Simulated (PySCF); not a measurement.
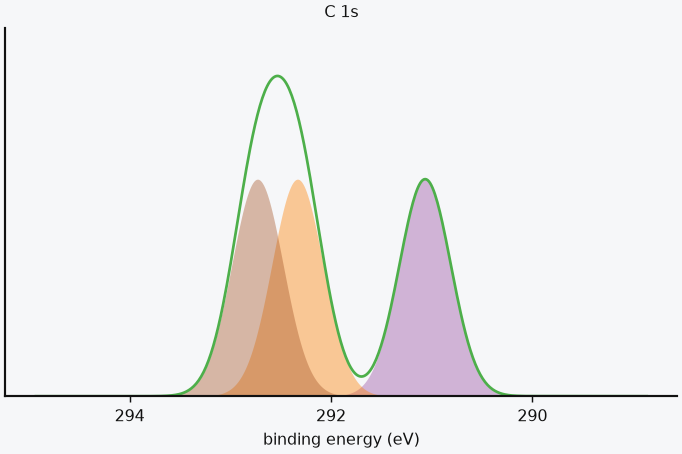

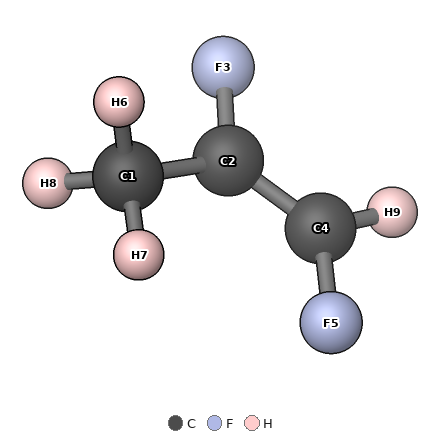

Simulated XPS of C₃H₄F₂, SMILES C/C(F)=C\F. Vertical core-electron binding energies by ΔSCF (PBE0, pcX-2 on the ionised atom, pcseg-1 elsewhere, spin-free X2C; PySCF, at a PBE0-D3(BJ)/def2-SVP geometry (no frequency check)), gas phase, against the vacuum level. One atom of each kind was ionised; within a panel, areas follow the number of like atoms, Gaussians of 0.6 eV full width. Only the regions named are shown. Lines closer than the width merge in the curve.

> Assign the components.

| level | atoms | binding energy (eV) |
| --- | --- | --- |
| C 1s | C2 | 292.7 |
| C 1s | C4 | 292.3 |
| C 1s | C1 | 291.1 |

> How large is the chemical shift across the C 1s region?

1.7 eV, from C1 at 291.1 eV to C2 at 292.7 eV.

Timing: the PySCF run behind this (9 atoms in its input) took 20 s of wall time on one thread of Arm Neoverse V1, with a peak memory of 0.45 GiB. The host was shared with other jobs.
